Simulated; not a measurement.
Run report: CH5OTe (charge +1), geometry relaxation

CH5OTe, charge +1, computed with RKS PBE0/def2-TZVP.

It belongs to a series of runs on one base structure; here: end point A relaxed. Figures and captions count atoms from 1; the log counts them from 0 in places.

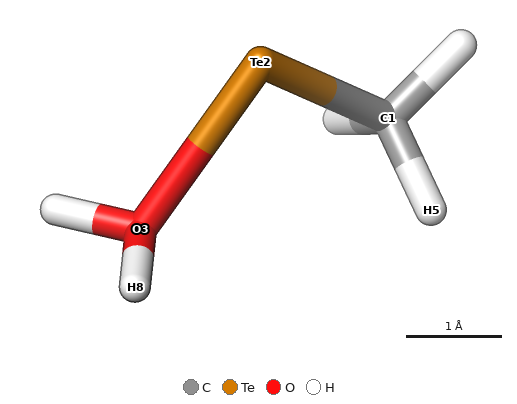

Figure 1. The input geometry (stick view, seen at a tilt; atoms are numbered from 1 in the order of the input).

### The input
```yaml
crystal:
  periodic: [false, false, false]
  atoms:
    - { symbol: C, position_ang: [-0.71583, 1.05658, -0.56409] }
    - { symbol: Te, position_ang: [0.09301, 0.46383, 1.3349] }
    - { symbol: O, position_ang: [0.87723, -1.39013, 0.46428] }
    - { symbol: H, position_ang: [-1.4716, 0.34539, -0.89253] }
    - { symbol: H, position_ang: [0.08238, 1.17578, -1.29453] }
    - { symbol: H, position_ang: [-1.18296, 2.02268, -0.37439] }
    - { symbol: H, position_ang: [0.47236, -2.20146, 0.81634] }
    - { symbol: H, position_ang: [1.8454, -1.47267, 0.51001] }
total_charge: 1
basis:
  gaussian: { orbitals: def2-TZVP }
hamiltonian:
  xc: pbe0
relax:
  f_tol: 0.015
  max_steps: 40
```

Hardware: 2 threads of Arm Neoverse N1, 24 GiB of memory available, shared host.

Command:
```bash
dft run input.yaml --threads 2 --pin off --max-ram 3072MiB --backend cpu --events-out ev --progress --plain --runs-dir out
```

### Output
```
The last accepted step is kept in [file] (removed where the run ends without a failure and the disk answers)
Engine: dft, aarch64-unknown-linux-gnu
Functional definition: PBE0
  parameter a = 0.25
  parameter kappa = 0.804
  parameter beta = 0.06672455060314922
  exchange = (1 - a)*pbe_x(kappa = kappa, mu = beta*pi^2/3) + a*exact_x
  correlation = pbe_c(beta = beta)
989 factors; their error is unknown
mean field evaluation 1: about -10431.2215 eV, gradient 9.7e1 eV
mean field evaluation 2: about -10396.4220 eV, gradient 1.5e2 eV
mean field evaluation 4: about -10448.4344 eV, gradient 1.5e1 eV
mean field evaluation 8: about -10448.8708 eV, gradient 1.5e-1 eV
mean field evaluation 16: about -10449.0097 eV, gradient 6.7e-4 eV
mean field -10449.00965221 eV, -383.9940221257 hartree, gradient 2.4e-5 eV, S^2 0.000000; 0 other end points of the search recorded, 0 dependent functions left out
the calculation of the forces begins
reference -10449.00967887 eV, -383.9940231054 hartree; 21, 21 occupied and 121, 121 virtual orbitals, 989 factors
relax step   1: F+E_penalty+E_count = -10449.00965221 eV  Δ(F+E_penalty+E_count) = +0.000e0 eV  max|allowed force component| = 7.343e-1 eV/Å  Δτ_max = 0.0000 Å  (30 SCF iters, accepted)
these checks for a lower state are left out or cut short: starts, cluster_reference, orbital_swaps, neighbouring_geometries, increment
989 factors; their error is unknown
mean field -10449.03377026 eV, -383.9949084475 hartree, gradient 1.6e-5 eV, S^2 0.000000; 0 other end points of the search recorded, 0 dependent functions left out
the calculation of the forces begins
reference -10449.03379680 eV, -383.9949094230 hartree; 21, 21 occupied and 121, 121 virtual orbitals, 989 factors
relax step   2: F+E_penalty+E_count = -10449.03377026 eV  Δ(F+E_penalty+E_count) = -2.412e-2 eV  max|allowed force component| = 2.398e-1 eV/Å  Δτ_max = 0.0531 Å  (33 SCF iters, accepted)
these checks for a lower state are left out or cut short: starts, cluster_reference, orbital_swaps, neighbouring_geometries, increment
989 factors; their error is unknown
mean field evaluation 32: about -10449.0389 eV, gradient 1.4e-5 eV
mean field -10449.03887734 eV, -383.9950961293 hartree, gradient 1.3e-5 eV, S^2 0.000000; 0 other end points of the search recorded, 0 dependent functions left out
the calculation of the forces begins
reference -10449.03890382 eV, -383.9950971026 hartree; 21, 21 occupied and 121, 121 virtual orbitals, 989 factors
relax step   3: F+E_penalty+E_count = -10449.03887734 eV  Δ(F+E_penalty+E_count) = -5.107e-3 eV  max|allowed force component| = 1.014e-1 eV/Å  Δτ_max = 0.0192 Å  (34 SCF iters, accepted)
these checks for a lower state are left out or cut short: starts, cluster_reference, orbital_swaps, neighbouring_geometries, increment
989 factors; their error is unknown
mean field -10449.03967849 eV, -383.9951255711 hartree, gradient 1.1e-5 eV, S^2 0.000000; 0 other end points of the search recorded, 0 dependent functions left out
the calculation of the forces begins
reference -10449.03970499 eV, -383.9951265448 hartree; 21, 21 occupied and 121, 121 virtual orbitals, 989 factors
relax step   4: F+E_penalty+E_count = -10449.03967849 eV  Δ(F+E_penalty+E_count) = -8.012e-4 eV  max|allowed force component| = 5.731e-2 eV/Å  Δτ_max = 0.0124 Å  (33 SCF iters, accepted)
these checks for a lower state are left out or cut short: starts, cluster_reference, orbital_swaps, neighbouring_geometries, increment
989 factors; their error is unknown
mean field -10449.03982362 eV, -383.9951309043 hartree, gradient 1.1e-5 eV, S^2 0.000000; 0 other end points of the search recorded, 0 dependent functions left out
the calculation of the forces begins
reference -10449.03985010 eV, -383.9951318777 hartree; 21, 21 occupied and 121, 121 virtual orbitals, 989 factors
relax step   5: F+E_penalty+E_count = -10449.03982362 eV  Δ(F+E_penalty+E_count) = -1.451e-4 eV  max|allowed force component| = 4.167e-2 eV/Å  Δτ_max = 0.0026 Å  (34 SCF iters, accepted)
these checks for a lower state are left out or cut short: starts, cluster_reference, orbital_swaps, neighbouring_geometries, increment
989 factors; their error is unknown
mean field -10449.03993729 eV, -383.9951350816 hartree, gradient 1.1e-5 eV, S^2 0.000000; 0 other end points of the search recorded, 0 dependent functions left out
the calculation of the forces begins
reference -10449.03996377 eV, -383.9951360547 hartree; 21, 21 occupied and 121, 121 virtual orbitals, 989 factors
relax step   6: F+E_penalty+E_count = -10449.03993729 eV  Δ(F+E_penalty+E_count) = -1.137e-4 eV  max|allowed force component| = 8.019e-3 eV/Å  Δτ_max = 0.0036 Å  (34 SCF iters, accepted)
989 factors; their error is unknown
mean field evaluation 64: about -10448.0714 eV, gradient 2.1e1 eV
```

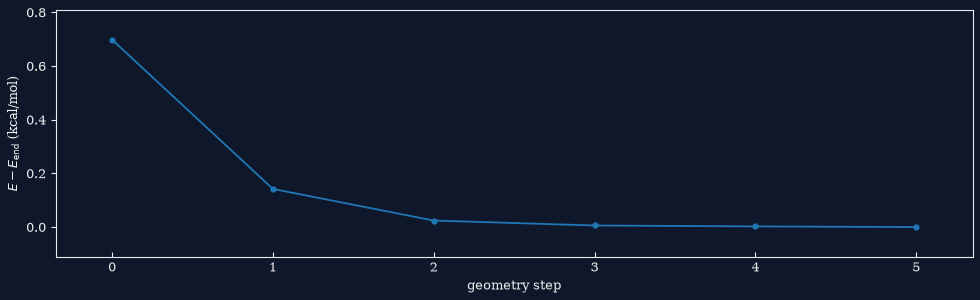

Figure 2. Progress of the relaxation, step by step (the first geometry is step 0 here and step 1 in the log).

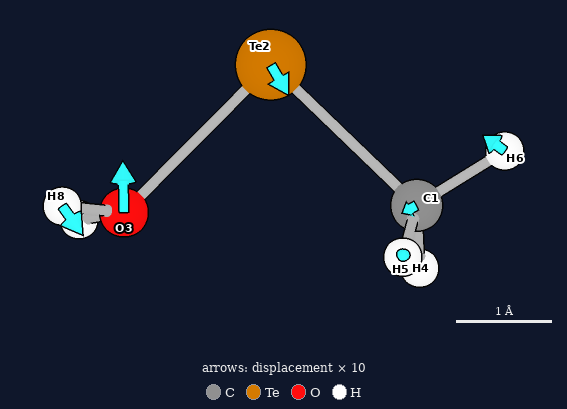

Figure 3. The starting structure with the displacements as teal arrows, magnified 10 times (ball-and-stick view, seen on its broad side). The two geometries are laid on each other by the best rigid fit. The atom that moves furthest after the best rigid fit is O3 (0.057 Å). By element the largest moves are O 0.057 Å, H 0.040 Å, Te 0.039 Å, C 0.019 Å. Among the contacts that change: Te2–O3 2.193 → 2.146 Å, C1–Te2 2.147 → 2.105 Å, C1–H6 1.090 → 1.097 Å. Among the angles that change: Te2–O3–H7 114.4° → 117.9°. Over 5 geometry steps the energy falls by 0.70 kcal/mol. The largest force component goes from 0.73 to 0.008 eV/Å. (Atoms are counted from 1 in the order of the input.)

```
mean field -10449.03993729 eV, -383.9951350816 hartree, gradient 1.1e-5 eV, S^2 0.000000; 1 other end points of the search recorded, 0 dependent functions left out
the calculation of the forces begins
reference -10449.03996377 eV, -383.9951360547 hartree; 21, 21 occupied and 121, 121 virtual orbitals, 989 factors
Total energy: -10449.03996377 eV, -383.9951360547 hartree
Atom 0 at    -0.705655     1.041086    -0.566851 Å, force     0.002134    -0.002301     0.002059 eV/Å
Atom 1 at     0.078892     0.462985     1.298582 Å, force     0.001466    -0.003489    -0.000661 eV/Å
Atom 2 at     0.872033    -1.372090     0.518175 Å, force     0.001948    -0.003205     0.000852 eV/Å
Atom 3 at    -1.470443     0.342891    -0.897183 Å, force    -0.000961    -0.001467    -0.000465 eV/Å
Atom 4 at     0.090658     1.185294    -1.292518 Å, force     0.001231    -0.000101    -0.001304 eV/Å
Atom 5 at    -1.172845     2.009367    -0.348542 Å, force    -0.001898     0.003480     0.000030 eV/Å
Atom 6 at     0.471792    -2.202873     0.816667 Å, force     0.004099     0.006853    -0.001738 eV/Å
Atom 7 at     1.835558    -1.466660     0.471661 Å, force    -0.008019     0.000230     0.001227 eV/Å
Dipole moment:     0.304169    -0.701661    -0.294696 e Å
```

### Trajectory as extended XYZ (Å, eV, eV/Å), 6 frames, from step=1 to step=6
```
8
Properties=species:S:1:pos:R:3:forces:R:3 step=1 energy=-10449.00965
C    -0.7158    1.0566   -0.5641    0.2252  -0.3174   0.2134
Te    0.0930    0.4638    1.3349   -0.1189  -0.1369  -0.7343
O     0.8772   -1.3901    0.4643   -0.0386   0.2283   0.3402
H    -1.4716    0.3454   -0.8925    0.0119  -0.0006   0.1148
H     0.0824    1.1758   -1.2945    0.0402   0.0149   0.1076
H    -1.1830    2.0227   -0.3744   -0.0562   0.1582   0.1060
H     0.4724   -2.2015    0.8163    0.0775   0.0852  -0.0924
H     1.8454   -1.4727    0.5100   -0.1410  -0.0318  -0.0553
8
Properties=species:S:1:pos:R:3:forces:R:3 step=2 energy=-10449.03377
C    -0.7112    1.0511   -0.5659    0.1079  -0.2230  -0.1117
Te    0.0725    0.4636    1.2859    0.0854  -0.0586   0.2398
O     0.8651   -1.3763    0.4936    0.1401  -0.0593   0.0698
H    -1.4642    0.3343   -0.8859   -0.0261   0.1005  -0.0626
H     0.1019    1.1757   -1.2779   -0.1036   0.0663  -0.0479
H    -1.1767    2.0178   -0.3527   -0.0415   0.0660  -0.0227
H     0.4788   -2.2018    0.8284   -0.0102   0.0678  -0.0410
H     1.8338   -1.4644    0.4746   -0.1522   0.0403  -0.0238
8
Properties=species:S:1:pos:R:3:forces:R:3 step=3 energy=-10449.03888
C    -0.7041    1.0389   -0.5665    0.0303  -0.0504  -0.0118
Te    0.0767    0.4641    1.3002    0.0145  -0.0281  -0.0140
O     0.8654   -1.3680    0.5051    0.1014  -0.0974   0.0591
H    -1.4677    0.3393   -0.8984   -0.0052   0.0215   0.0180
H     0.0925    1.1808   -1.2934   -0.0110   0.0165   0.0271
H    -1.1679    2.0053   -0.3410   -0.0406   0.0542  -0.0379
H     0.4738   -2.1978    0.8211   -0.0164   0.0465  -0.0243
H     1.8313   -1.4626    0.4729   -0.0730   0.0373  -0.0162
8
Properties=species:S:1:pos:R:3:forces:R:3 step=4 energy=-10449.03968
C    -0.7064    1.0427   -0.5657    0.0107  -0.0229  -0.0121
Te    0.0785    0.4621    1.3001   -0.0035  -0.0009  -0.0220
O     0.8706   -1.3719    0.5122    0.0374  -0.0573   0.0275
H    -1.4700    0.3435   -0.8972   -0.0064   0.0024   0.0116
H     0.0899    1.1837   -1.2924    0.0051   0.0077   0.0113
H    -1.1733    2.0114   -0.3503   -0.0019   0.0049   0.0063
H     0.4757   -2.2029    0.8187   -0.0237   0.0310  -0.0108
H     1.8349   -1.4685    0.4747   -0.0178   0.0351  -0.0119
8
Properties=species:S:1:pos:R:3:forces:R:3 step=5 energy=-10449.03982
C    -0.7061    1.0418   -0.5661    0.0003  -0.0048  -0.0097
Te    0.0785    0.4620    1.2989   -0.0026   0.0045  -0.0027
O     0.8712   -1.3717    0.5147    0.0218  -0.0417   0.0118
H    -1.4708    0.3438   -0.8973   -0.0034   0.0000   0.0059
H     0.0901    1.1840   -1.2924    0.0040   0.0039   0.0041
H    -1.1727    2.0109   -0.3495    0.0022  -0.0031   0.0033
H     0.4749   -2.2028    0.8177   -0.0244   0.0142  -0.0035
H     1.8349   -1.4681    0.4740    0.0022   0.0270  -0.0093
8
Properties=species:S:1:pos:R:3:forces:R:3 step=6 energy=-10449.03994
C    -0.7057    1.0411   -0.5669    0.0021  -0.0023   0.0021
Te    0.0789    0.4630    1.2986    0.0015  -0.0035  -0.0007
O     0.8720   -1.3721    0.5182    0.0019  -0.0032   0.0009
H    -1.4704    0.3429   -0.8972   -0.0010  -0.0015  -0.0005
H     0.0907    1.1853   -1.2925    0.0012  -0.0001  -0.0013
H    -1.1728    2.0094   -0.3485   -0.0019   0.0035   0.0000
H     0.4718   -2.2029    0.8167    0.0041   0.0069  -0.0017
H     1.8356   -1.4667    0.4717   -0.0080   0.0002   0.0012
```

### Summary

| quantity | value |
| --- | --- |
| outcome | converged |
| total energy | −10449.0400 eV |
| mean-field energy | −10449.0400 eV |
| largest force (length of the vector) at the end | 0.008 eV/Å |
| wall time | 31 s (CPU time 60 s) |
| peak memory | 0.27 GiB |
